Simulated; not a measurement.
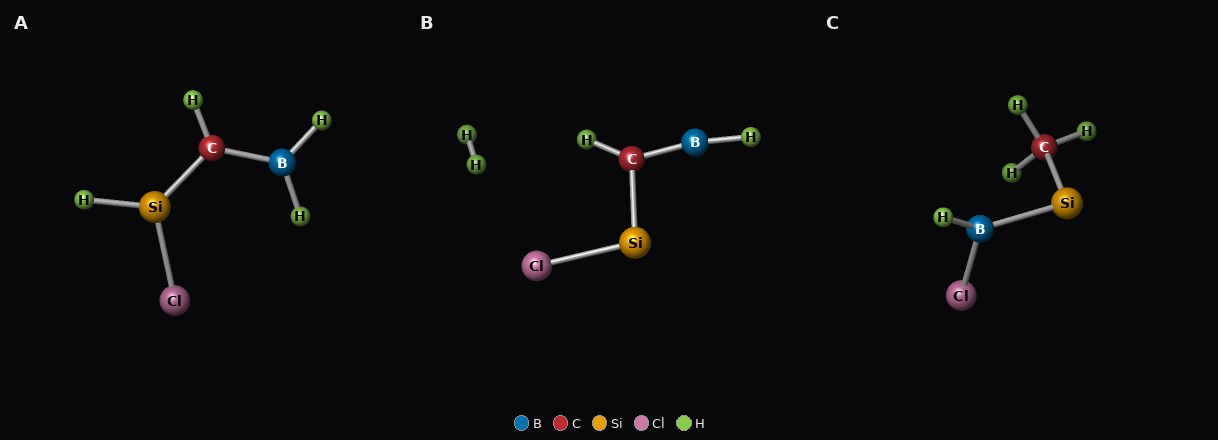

3 stationary structures of one formula. Geometries: PBE-D4/def2-SVP. Electronic energies: PBE-D4/def2-SVP, without zero-point energy. No frequency run is at hand to confirm each as a minimum. Each is one conformer, not always the lowest.

Question: Rank them by energy, lowest first.

Answer: A is lowest (Cs); C lies 13.8 kcal/mol above it (C1), B lies 37.4 kcal/mol above it (C1).

Cost: 3 timed runs behind this (inputs of 8 atoms) needed 18 to 79 s of wall time each, on 2 threads of Arm Neoverse V1 or Arm Neoverse V2. The hosts were shared, so the times are rough. The program was a development build.
